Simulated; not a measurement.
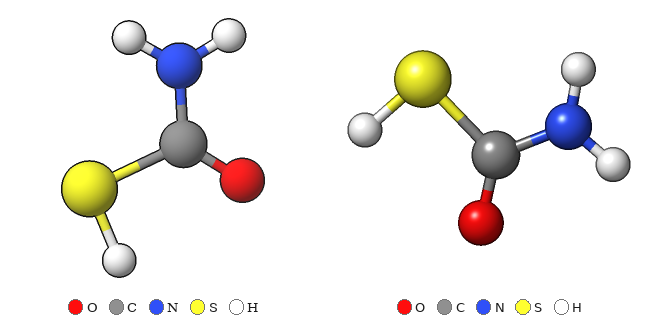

(Drawn from a calculation with the program.)

Two views of one molecule.

### Count the atoms of each element.

CH3NOS, 7 atoms: 1 carbon, 3 hydrogen, 1 nitrogen, 1 oxygen and 1 sulfur.

### How many bonds of each kind are drawn?

2 N–H, 1 C–O, 1 C–N, 1 S–H, 1 C–S. Sticks follow a distance rule.

Run time: the PBE0-D4/def2-TZVP relaxation behind this (7 atoms in its input) took 9 s of wall time on 4 threads of AMD EPYC 7R43. The host was shared, so the time is rough. The program was a development build.
